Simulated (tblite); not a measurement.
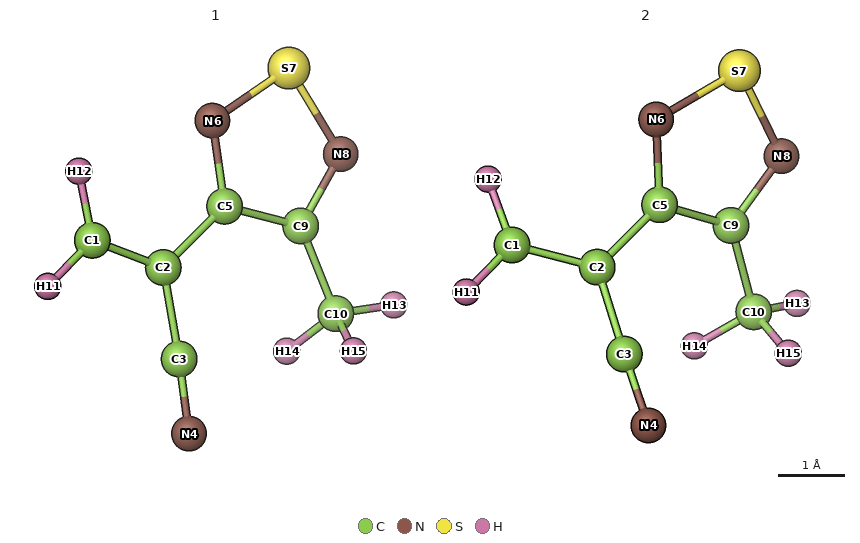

Two geometries of C$_{6}$H$_{5}$N$_{3}$S, drawn at one scale. One is the start of a relaxation, the other its converged end. Style: ball-and-stick. Shown from a free direction.

Theory: GFN2-xTB geometry optimisation, gas phase (tblite). 

Question: Which of the two is the end point?

Answer: Structure 1 is the relaxed one. The energy falls by 25.8 kJ/mol in 98 geometry steps. N4 moves most after the best rigid fit: 0.91 Å. By element the largest moves are N 0.91 Å, H 0.72 Å, C 0.55 Å, S 0.48 Å. Near-neighbour distances that change, for instance: N6–S7 1.661 → 1.612 Å, S7–N8 1.656 → 1.622 Å, N8–C9 1.346 → 1.315 Å, C5–C9 1.454 → 1.430 Å. Among the angles between lasting bonds that change: S7–N8–C9 106.0° → 110.0°, N8–C9–C10 117.0° → 120.2°, N6–S7–N8 99.7° → 96.5°. Groups turn about C2–C5 by about 30°.

Time and hardware: the GFN2-xTB geometry optimisation behind this (15 atoms in its input) needed 0.7 s of wall time on one thread of Arm Neoverse V1, with a peak memory of 0.18 GiB. The host was shared with other jobs.
